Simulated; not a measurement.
# The perfect Nb wire along [111], 4 atoms a period

Aim: is the Nb wire along [111], 4 atoms a period a metal or a semiconductor?

Program: an electronic-structure code. Level of theory: DFT PBE, plane waves, PAW; relaxation of a wire's period; PAW set soft_1, in the first sound run; inputs show where later runs differ. Results are calculated unless marked as measured.

## (1) Set-up

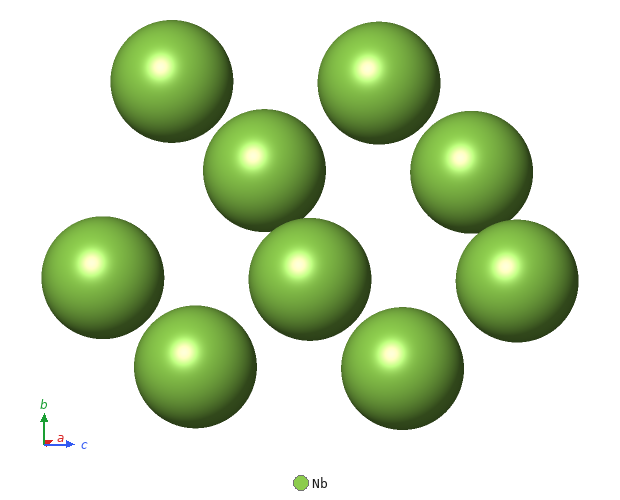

The starting structure, seen from the side, with the c axis across the page (niobium green). 1×1×2 cells are drawn. Some periodic images of atoms are drawn too.

The cell holds 4 atoms: 4 Nb. Its edges and angles: a = 9.141 Å, b = 10.854 Å, c = 2.867 Å, α = 90.0°, β = 90.0°, γ = 90.0°. Vacuum lies along a and b. The structure's axis is c.

## (2) Relaxation of atoms and period

Band widths follow the bond lengths, so the wire is relaxed first. The atoms and the third cell vector are free; the box across stays fixed as vacuum. A Fermi-Dirac smearing is set since the result may be a metal. The pressure printed is a third of the stress's trace over the whole box, vacuum included; only the stress along the axis is relaxed.

input.yaml

```yaml
crystal:
  lattice:
    - [9.141, 0.0, 0.0]
    - [0.0, 10.854, 0.0]
    - [0.0, 0.0, 2.8665440865]
  atoms:
    - { symbol: Nb, position: [0.371950552, 0.437746623, 0.0] }
    - { symbol: Nb, position: [0.371950552, 0.686742724, 0.333333333] }
    - { symbol: Nb, position: [0.627997314, 0.313248572, 0.333333333] }
    - { symbol: Nb, position: [0.627997314, 0.562244673, 0.666666667] }
kpoints:
  mp_grid: { grid: [1, 1, 28] }
scf:
  occupations: { method: fermi_dirac, width: 0.05 }
hamiltonian:
  xc: pbe
  pseudopotentials: { kind: paw, paw: { folder: soft_1 } }
relax:
  cell: { fix: [a, b, alpha, beta, gamma] }
  max_steps: 45
  f_tol: 0.03
```

Command:

```
> dft run input.yaml --threads 4 --pin off --max-ram 16384MiB --backend cpu --events-out ev --progress --plain --runs-dir out
```

Numbers of over 12 decimals in the logs are rounded to 6 here.

The program printed:

```text
Engine: dft, aarch64-unknown-linux-gnu
Pseudopotentials: kind: paw
Pseudopotential: Nb, paw, valence charge 13, recommended cutoff 420 eV (normal), soft_1/Nb.paw
Functional definition: PBE
  parameter kappa = 0.804
  parameter beta = 0.066725
  exchange = pbe_x(kappa = kappa, mu = beta*pi^2/3)
  correlation = pbe_c(beta = beta)
Crystal: 4 atoms, lattice volume = 284.408 Å³
Basis set: ecut = 420 eV, 5555 PW (Γ), exchange–correlation on 128×150×40 points (8 copies of the dense FFT grid, shifted against one another)
Bands: 32, of which v1, the nominal top of the filled ones, is band 26 counted from 1 (25 counted from 0)
Symmetry: 2 space group operations
Space group: P-1 (ITA 2), of the structure as read, at distance tolerance 6.6e-5 Å
k-points: 15 of 28
Non-local potential: Nb, projectors of the file, l = 0: 3, l = 1: 2, l = 2: 2, l = 3: 1
PAW form: soft (Blöchl's): semilocal exchange-correlation on the pseudo side does not see the compensation charge
PAW one-centre angular grid: Nb, 590 points (default); XC on 64 Gauss nodes
Initial density: superposition of atomic densities (neutral atoms: chi_scale 0, normalization atom)
Initial wavefunctions: pseudopotential atomic-orbital guess
Functional: x = pbe(κ = 0.804, μ = 0.219515), c = pbe(β = 0.066725)
SCF iter   1: F=—  HF=-18205.000956 eV  |F-HF|=—  |Δ(HF+E_count)|=         —  Δρ=4.62e-2  dr2=2.32e1  ethr=3.10e-3  ⟨swp⟩=7.3  Hψ=2131  notcnv=0
preconditioner: auto → LDOS  [metal: Δε(μ)=0.036 eV  Ē_g=2.992 eV  σ=0.050 eV  W_gap=0.18  n_scr=30 (ndim 8)  ℏωp=9.8 eV  f_vac=0.490  D(μ)=6.74/eV (n_scr^D=32)  β→1.0]
SCF iter   2: F=—  HF=-18202.596446 eV  |F-HF|=—  |Δ(HF+E_count)|=    2.40e0  Δρ=3.97e-2  dr2=2.20e1  ethr=3.10e-3  ⟨swp⟩=4.0  Hψ=1367  notcnv=0
SCF iter   3: F=—  HF=-18200.547610 eV  |F-HF|=—  |Δ(HF+E_count)|=    2.05e0  Δρ=1.03e-2  dr2=1.70e0  ethr=3.10e-3  ⟨swp⟩=3.2  Hψ=1264  notcnv=0
SCF iter   4: F=—  HF=-18200.385967 eV  |F-HF|=—  |Δ(HF+E_count)|=   1.62e-1  Δρ=3.38e-3  dr2=1.74e-1  ethr=3.10e-3  ⟨swp⟩=2.1  Hψ=631  notcnv=0
SCF iter   5: F=—  HF=-18200.373451 eV  |F-HF|=—  |Δ(HF+E_count)|=   1.25e-2  Δρ=1.10e-3  dr2=6.58e-3  ethr=3.35e-4  ⟨swp⟩=2.3  Hψ=733  notcnv=0
SCF iter   6: F=—  HF=-18200.373830 eV  |F-HF|=—  |Δ(HF+E_count)|=   3.79e-4  Δρ=5.09e-4  dr2=2.13e-3  ethr=1.27e-5  ⟨swp⟩=2.3  Hψ=817  notcnv=0
SCF iter   7: F=—  HF=-18200.373820 eV  |F-HF|=—  |Δ(HF+E_count)|=   9.86e-6  Δρ=1.39e-4  dr2=1.98e-4  ethr=4.10e-6  ⟨swp⟩=2.1  Hψ=604  notcnv=0
SCF iter   8: F=—  HF=-18200.373885 eV  |F-HF|=—  |Δ(HF+E_count)|=   6.47e-5  Δρ=6.20e-5  dr2=2.23e-5  ethr=3.81e-7  ⟨swp⟩=2.0  Hψ=648  notcnv=0
SCF iter   9: F=—  HF=-18200.373808 eV  |F-HF|=—  |Δ(HF+E_count)|=   7.71e-5  Δρ=1.55e-5  dr2=1.96e-6  ethr=4.29e-8  ⟨swp⟩=2.2  Hψ=655  notcnv=0
SCF iter  10: F=—  HF=-18200.373808 eV  |F-HF|=—  |Δ(HF+E_count)|=   6.16e-7  Δρ=5.35e-6  dr2=2.11e-7  ethr=3.78e-9  ⟨swp⟩=2.3  Hψ=767  notcnv=0
SCF iter  11: F=-18200.373808 eV  HF=-18200.373808 eV  |F-HF|=3.98e-8  |Δ(HF+E_count)|=   6.64e-8  Δρ=2.83e-6  dr2=7.70e-8  ethr=1.92e-10  ⟨swp⟩=5.1  Hψ=1765  notcnv=0
SCF 1 converged in 11 iterations: F = -18200.373808 eV  dr2 = 7.70e-8
  greatest PAW one-centre occupation: 0.998 electrons in one spin orbital (limit 2), on the Nb atom at site 3 (counted from 0), in its partial waves of l = 0
relax step   1: F+E_penalty+E_count = -18200.37380820 eV  Δ(F+E_penalty+E_count) = +0.000e0 eV  max|allowed force component| = 1.982e0 eV/Å  Δτ_max = 0.0000 Å  P = -5.679 GPa  Ω = 284.408 Å³  fix = [a, b, alpha, beta, gamma]  reactions: a -3.820, b -5.307 GPa; alpha -0.024, beta -0.107, gamma -1.312 GPa/rad  (11 SCF iters, dr2 threshold 1.00e-7 eV, accepted)
Crystal: 4 atoms, lattice volume = 275.548 Å³
Basis set: ecut = 420 eV, 5403 PW (Γ), exchange–correlation on 128×150×40 points (8 copies of the dense FFT grid, shifted against one another)
Initial density: handed on by an earlier stage of this run
Initial wavefunctions: those handed on with the density
SCF iter   1: F=—  HF=-18201.678930 eV  |F-HF|=—  |Δ(HF+E_count)|=         —  Δρ=1.97e-2  dr2=3.12e0  ethr=3.10e-3  ⟨swp⟩=10.2  Hψ=2545  notcnv=0
preconditioner: auto → LDOS  [metal: Δε(μ)=0.026 eV  Ē_g=2.830 eV  σ=0.050 eV  W_gap=0.13  n_scr=32 (ndim 8)  ℏωp=10.0 eV  f_vac=0.544  D(μ)=8.09/eV (n_scr^D=42)  β→1.0]
SCF iter   2: F=—  HF=-18201.580613 eV  |F-HF|=—  |Δ(HF+E_count)|=   9.83e-2  Δρ=1.11e-2  dr2=1.46e0  ethr=3.10e-3  ⟨swp⟩=3.0  Hψ=895  notcnv=0
SCF iter   3: F=—  HF=-18201.422910 eV  |F-HF|=—  |Δ(HF+E_count)|=   1.58e-1  Δρ=3.59e-3  dr2=1.58e-1  ethr=2.80e-3  ⟨swp⟩=2.0  Hψ=746  notcnv=0
SCF iter   4: F=—  HF=-18201.407596 eV  |F-HF|=—  |Δ(HF+E_count)|=   1.53e-2  Δρ=1.18e-3  dr2=1.20e-2  ethr=3.05e-4  ⟨swp⟩=2.0  Hψ=787  notcnv=0  defer=2
SCF iter   5: F=—  HF=-18201.407690 eV  |F-HF|=—  |Δ(HF+E_count)|=   9.43e-5  Δρ=2.95e-4  dr2=4.34e-4  ethr=2.32e-5  ⟨swp⟩=2.1  Hψ=610  notcnv=0  defer=2
SCF iter   6: F=—  HF=-18201.407837 eV  |F-HF|=—  |Δ(HF+E_count)|=   1.47e-4  Δρ=1.12e-4  dr2=5.70e-5  ethr=8.35e-7  ⟨swp⟩=2.4  Hψ=855  notcnv=0  defer=2
SCF iter   7: F=—  HF=-18201.407745 eV  |F-HF|=—  |Δ(HF+E_count)|=   9.16e-5  Δρ=2.79e-5  dr2=3.59e-6  ethr=1.10e-7  ⟨swp⟩=2.1  Hψ=662  notcnv=0  defer=2
SCF iter   8: F=—  HF=-18201.407747 eV  |F-HF|=—  |Δ(HF+E_count)|=   2.20e-6  Δρ=1.04e-5  dr2=4.82e-7  ethr=7.69e-10  ⟨swp⟩=6.0  Hψ=1928  notcnv=0
SCF iter   9: F=-18201.407747 eV  HF=-18201.407747 eV  |F-HF|=1.41e-8  |Δ(HF+E_count)|=   1.20e-8  Δρ=3.09e-6  dr2=7.10e-8  ethr=7.69e-10  ⟨swp⟩=5.0  Hψ=1771  notcnv=0
SCF 2 converged in 9 iterations: F = -18201.407747 eV  dr2 = 7.10e-8
relax step   2: F+E_penalty+E_count = -18201.40774733 eV  Δ(F+E_penalty+E_count) = -1.034e0 eV  max|allowed force component| = 9.140e-1 eV/Å  Δτ_max = 0.1997 Å  P = -0.300 GPa  Ω = 275.548 Å³  energy of the carried Pulay correction = +2.789e-4 eV  fix = [a, b, alpha, beta, gamma]  reactions: a +1.005, b +0.209 GPa; alpha -0.000, beta -0.046, gamma -0.738 GPa/rad  (9 SCF iters, dr2 threshold 4.00e-7 eV, accepted)
Crystal: 4 atoms, lattice volume = 267.586 Å³
Basis set: ecut = 420 eV, 5279 PW (Γ), exchange–correlation on 128×150×40 points (8 copies of the dense FFT grid, shifted against one another)
iter 1 solved again at ethr=7.05e-4 eV; its pass at ethr=3.10e-3 eV (dr2=3.66e-1 eV) is discarded
SCF iter   1: F=—  HF=-18201.573215 eV  |F-HF|=—  |Δ(HF+E_count)|=         —  Δρ=1.24e-2  dr2=3.72e-1  ethr=7.05e-4  ⟨swp⟩=1.2  Hψ=3096  notcnv=0
preconditioner: auto → LDOS  [metal: Δε(μ)=0.005 eV  Ē_g=2.705 eV  σ=0.050 eV  W_gap=0.03  n_scr=32 (ndim 8)  ℏωp=10.2 eV  f_vac=0.536  D(μ)=7.88/eV (n_scr^D=40)  β→1.0]
[...]
relax step   8: F+E_penalty+E_count = -18201.66514370 eV  Δ(F+E_penalty+E_count) = +3.236e-3 eV  max|allowed force component| = 2.504e-1 eV/Å  Δτ_max = 0.1961 Å  P = -0.875 GPa  Ω = 264.106 Å³  energy of the carried Pulay correction = +6.525e-4 eV  fix = [a, b, alpha, beta, gamma]  (8 SCF iters, dr2 threshold 4.00e-7 eV, rejected (line search))
relax step   9: F+E_penalty+E_count = -18201.67339603 eV  Δ(F+E_penalty+E_count) = -5.016e-3 eV  max|allowed force component| = 1.577e-1 eV/Å  Δτ_max = 0.0980 Å  P = +0.031 GPa  Ω = 260.693 Å³  energy of the carried Pulay correction = +7.670e-4 eV  fix = [a, b, alpha, beta, gamma]  reactions: a -0.129, b +0.276 GPa; alpha +0.044, beta +0.369, gamma +0.048 GPa/rad  (12 SCF iters, accepted)
relax step  10: F+E_penalty+E_count = -18201.68288905 eV  Δ(F+E_penalty+E_count) = -9.493e-3 eV  max|allowed force component| = 8.602e-2 eV/Å  Δτ_max = 0.1000 Å  P = -0.072 GPa  Ω = 260.333 Å³  energy of the carried Pulay correction = +7.792e-4 eV  fix = [a, b, alpha, beta, gamma]  reactions: a -0.208, b +0.007 GPa; alpha +0.012, beta +0.273, gamma +0.011 GPa/rad  (8 SCF iters, dr2 threshold 4.00e-7 eV, accepted)
relax step  11: F+E_penalty+E_count = -18201.68720711 eV  Δ(F+E_penalty+E_count) = -4.318e-3 eV  max|allowed force component| = 1.302e-1 eV/Å  Δτ_max = 0.1463 Å  P = -0.357 GPa  Ω = 260.129 Å³  energy of the carried Pulay correction = +7.861e-4 eV  fix = [a, b, alpha, beta, gamma]  reactions: a -0.400, b -0.526 GPa; alpha -0.005, beta +0.113, gamma -0.046 GPa/rad  (8 SCF iters, dr2 threshold 4.00e-7 eV, accepted)
relax step  12: F+E_penalty+E_count = -18201.69061220 eV  Δ(F+E_penalty+E_count) = -3.405e-3 eV  max|allowed force component| = 2.409e-2 eV/Å  Δτ_max = 0.0917 Å  P = -0.101 GPa  Ω = 260.321 Å³  energy of the carried Pulay correction = +7.796e-4 eV  fix = [a, b, alpha, beta, gamma]  reactions: a -0.228, b -0.105 GPa; alpha -0.003, beta +0.099, gamma -0.001 GPa/rad  (8 SCF iters, dr2 threshold 4.00e-7 eV, accepted)
relax step  13: F+E_penalty+E_count = -18201.69075197 eV  Δ(F+E_penalty+E_count) = -1.398e-4 eV  max|allowed force component| = 7.074e-2 eV/Å  Δτ_max = 0.0775 Å  P = -0.284 GPa  Ω = 260.337 Å³  energy of the carried Pulay correction = +7.790e-4 eV  fix = [a, b, alpha, beta, gamma]  reactions: a -0.385, b -0.323 GPa; alpha -0.003, beta +0.109, gamma +0.007 GPa/rad  (12 SCF iters, accepted)
relax step  14: F+E_penalty+E_count = -18201.69119547 eV  Δ(F+E_penalty+E_count) = -4.435e-4 eV  max|allowed force component| = 2.267e-2 eV/Å  Δτ_max = 0.0024 Å  P = -0.153 GPa  Ω = 259.923 Å³  energy of the carried Pulay correction = +7.931e-4 eV  fix = [a, b, alpha, beta, gamma]  reactions: a -0.306, b -0.207 GPa; alpha -0.001, beta +0.120, gamma +0.004 GPa/rad  (5 SCF iters, dr2 threshold 3.13e-7 eV, accepted)
relax step  15: F+E_penalty+E_count = -18201.69131770 eV  Δ(F+E_penalty+E_count) = -1.222e-4 eV  max|allowed force component| = 1.698e-3 eV/Å  Δτ_max = 0.0040 Å  P = -0.148 GPa  Ω = 260.190 Å³  energy of the carried Pulay correction = +7.840e-4 eV  fix = [a, b, alpha, beta, gamma]  reactions: a -0.265, b -0.176 GPa; alpha -0.000, beta +0.143, gamma -0.000 GPa/rad  (7 SCF iters, dr2 threshold 7.19e-9 eV, accepted)
Basis set: ecut = 420 eV, 5143 PW (Γ), exchange–correlation on 128×150×36 points (8 copies of the dense FFT grid, shifted against one another)
Initial wavefunctions: pseudopotential atomic-orbital guess (no wavefunctions were taken with the density)
iter 1 solved again at ethr=4.91e-7 eV; its pass at ethr=3.10e-3 eV (dr2=2.56e-4 eV) is discarded
SCF iter   1: F=—  HF=-18201.690651 eV  |F-HF|=—  |Δ(HF+E_count)|=         —  Δρ=6.05e-5  dr2=1.21e-6  ethr=4.91e-7  ⟨swp⟩=4.1  Hψ=3568  notcnv=0
preconditioner: auto → LDOS  [metal: Δε(μ)=0.018 eV  Ē_g=2.776 eV  σ=0.050 eV  W_gap=0.09  n_scr=32 (ndim 8)  ℏωp=10.3 eV  f_vac=0.530  D(μ)=5.57/eV (n_scr^D=30)  β→1.0]
SCF iter   2: F=—  HF=-18201.690713 eV  |F-HF|=—  |Δ(HF+E_count)|=   6.20e-5  Δρ=6.94e-6  dr2=1.28e-7  ethr=2.32e-9  ⟨swp⟩=2.6  Hψ=917  notcnv=0
SCF iter   3: F=—  HF=-18201.690713 eV  |F-HF|=—  |Δ(HF+E_count)|=   1.39e-8  Δρ=3.17e-6  dr2=1.07e-7  ethr=2.47e-10  ⟨swp⟩=2.0  Hψ=853  notcnv=0
SCF iter   4: F=—  HF=-18201.690713 eV  |F-HF|=—  |Δ(HF+E_count)|=   1.51e-8  Δρ=1.35e-6  dr2=4.82e-9  ethr=2.05e-10  ⟨swp⟩=2.0  Hψ=630  notcnv=0
SCF iter   5: F=—  HF=-18201.690713 eV  |F-HF|=—  |Δ(HF+E_count)|=   1.91e-9  Δρ=3.74e-7  dr2=8.22e-10  ethr=9.28e-12  ⟨swp⟩=3.0  Hψ=1016  notcnv=0
SCF iter   6: F=-18201.690713 eV  HF=-18201.690713 eV  |F-HF|=2.18e-11  |Δ(HF+E_count)|=  1.53e-10  Δρ=8.03e-8  dr2=3.13e-11  ethr=1.00e-12  ⟨swp⟩=4.1  Hψ=2093  notcnv=0
SCF 16 converged in 6 iterations: F = -18201.690713 eV  dr2 = 3.13e-11
relax step  16: F+E_penalty+E_count = -18201.69071290 eV  Δ(F+E_penalty+E_count) = +6.048e-4 eV  max|allowed force component| = 1.861e-3 eV/Å  Δτ_max = 0.0000 Å  P = -0.148 GPa  Ω = 260.190 Å³  fix = [a, b, alpha, beta, gamma]  reactions: a -0.264, b -0.175 GPa; alpha -0.000, beta +0.143, gamma -0.000 GPa/rad  stress off target by 3.98e-3 GPa on what of the cell is left free  SCF on the basis re-selected at this cell (its energy is not comparable with the rows above)  (6 SCF iters)
basis re-selected at this cell: Δ(F+E_penalty+E_count) = +6.048e-4 eV, ΔP = -0.000 GPa vs the last step (what re-selecting the basis moved, of the pressure what is left beyond the Pulay correction that the steps carried, after the strain that the cell walked since its last selection, with what the two solves' SCF thresholds leave and, on support functions, any second-order correction that the steps lacked; it is no measure of the basis error at this ecutwfc). The dense FFT grid was sized anew with the basis: this SCF ran on 64×75×18 points, the steps before it on 64×75×20, so part of this shift can come from that change (see relax.cell in the input reference). [rest of the remark cut]
SCF converged after 6 iterations
Free energy (F): -18201.690713 eV
Harris-Foulkes:  -18201.690713 eV  (|F-HF|=2.18e-11)
Internal energy: -18201.643090 eV  (E = F + TS)
E sigma→0 (E₀):  -18201.666902 eV
Entropy (-TS):   -0.047623 eV (-11.906 meV/atom)
Fermi energy:    2.460728 eV
--- Per-component energies (eV) ---
  E_band       = -1082.450447
  E_kinetic    = 1492.404675
  E_local      = -14121.986847  (includes V_loc(G=0)·N_el)
  E_nonlocal   = 390.792577
  E_hartree    = 6213.142452
  E_xc         = -656.877770
  E_vxc        = -794.391937  (∫ρ·V_xc dr)
  E_paw        = -12331.970754  (= ΣΔE_a)
  E_vpaw       = -475.554211  (= ΣTr[D̂ρ^β])
  E_aug_tail   = 0.000177  (compensation charges beyond the density's cutoff)
  E_ewald      = 812.852399
  E_smearing   = -0.047623  (= −TS)
  E_closure    = -0.000000  (closes the sum)
  Σ components = -18201.690713   (vs F -18201.690713, Δ=0.00e0)
--- Forces (eV/Å), atoms counted from 1 ---
  atom   1  Nb    -0.00186118     0.00006382     0.00155461
  atom   2  Nb     0.00008644     0.00084838     0.00018548
  atom   3  Nb    -0.00008644    -0.00084838    -0.00018548
  atom   4  Nb     0.00186118    -0.00006382    -0.00155461
  max |Σ_I F_I| component: 5.42e-20 eV/Å
--- Stress (GPa, compression-positive) ---
       -0.264361       0.000070      -0.142918
        0.000070      -0.174907       0.000457
       -0.142918       0.000457      -0.003982
  P = ⅓ Tr σ = -0.1477 GPa (-1.477 kbar)
--- Relaxed structure (15 steps of the walk, 14 accepted, 1 SCFs on fresh bases) ---
  F+E_penalty+E_count = -18201.69071290 eV   max|allowed force component| = 1.861e-3 eV/Å   (the final SCF, on the basis selected at the relaxed cell)
  cell:  # Å, volume = 260.1897 Å³
    - [9.141, 0, 0]
    - [0, 10.854, 0]
    - [0, 0, 2.622446]
  atoms:
    - { symbol: Nb, position: [0.354089, 0.499898, -0.016134] }
    - { symbol: Nb, position: [0.499778, 0.696662, 0.333283] }
    - { symbol: Nb, position: [0.500170, 0.303338, 0.333384] }
    - { symbol: Nb, position: [0.645859, 0.500102, 0.682800] }
```

It took 29 s on 4 threads of Arm Neoverse V2, shared host; peak memory 0.62 GiB; 1.8 min of CPU time.

(Part 1 of 2 ends here.)

[Logs are printed without paths, hosts, clocks, repeated set-up lines and the standing remarks that a program may print on its own settings, such as how far it seeks lower states.]

[Hosts, paths, dates, database ids (printed as entryN), source tags and the programs' standing remarks are cut or masked in the printed files.]
